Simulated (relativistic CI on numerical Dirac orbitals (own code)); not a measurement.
# Run report: Nb⁴⁺, relativistic CI calculation

Nb⁴⁺. Computed at this level: Dirac-Coulomb-Breit CI, KLI orbitals optimised for each configuration, model QED (radiative potential, 1s self-energy scaled to tabulated hydrogen-like ionisation energies), valence Slater integrals scaled by 0.9, one configuration in a parametric crystal field (relativistic CI on numerical Dirac orbitals, in-house).

### The input
```
atom Nb  Z=41  charge=4  electrons=37
nucleus A=93  rms_radius_fm=4.3240
hamiltonian dirac-coulomb  breit=on  qed=on  c_scale=1
orbitals kli  potential=per-configuration
slater_scale 0.9
correlation none
mixing on
configurations
  [Kr] 4d
end
crystal_field D4h 10Dq=32750 Ds=950 Dt=260
```

The program writes its results to a structured record and prints no log; tables and figures of this report are taken from that record.

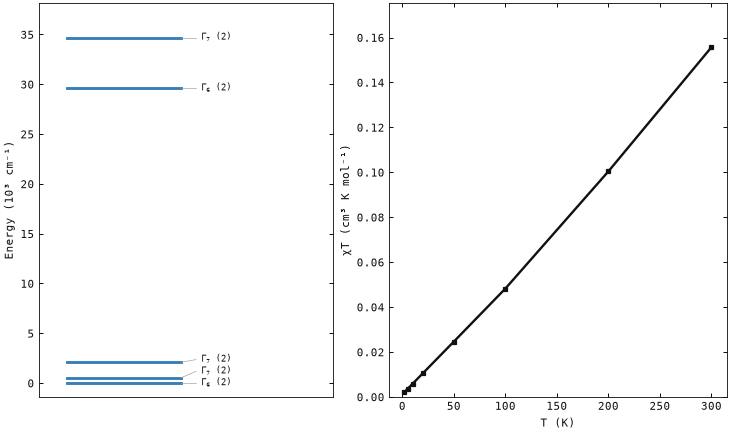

**Figure 1.** Nb⁴⁺ (4d) in a field of D4h symmetry with 10Dq = 32,750, Ds = 950, Dt = 260 cm⁻¹. Labels give the double-group representation and, in brackets, the degeneracy; the lowest 5 of 5 levels are drawn. One open-shell configuration in a parametric field without covalency; powder susceptibility by Van Vleck's formula. The ground level is Γ₆, a Kramers doublet, with total spin S = 0.50 (from expectation values); its principal g values, for an effective spin of 1/2, are 0.00, 0.14 and 0.14. The next level lies at 529 cm⁻¹ (Γ₇). The field lowers the ground state by 12,300 cm⁻¹ against the free ion. χT is close to 0 cm³ K mol⁻¹ at 2 K, 0.0247 at 50 K and 0.156 at 300 K, an effective moment of 1.12 μB at room temperature.

### Results in brief

```
       quantity                      value
        outcome                  converged
levels computed                          5
       hardware  1 CPU thread, shared host
```
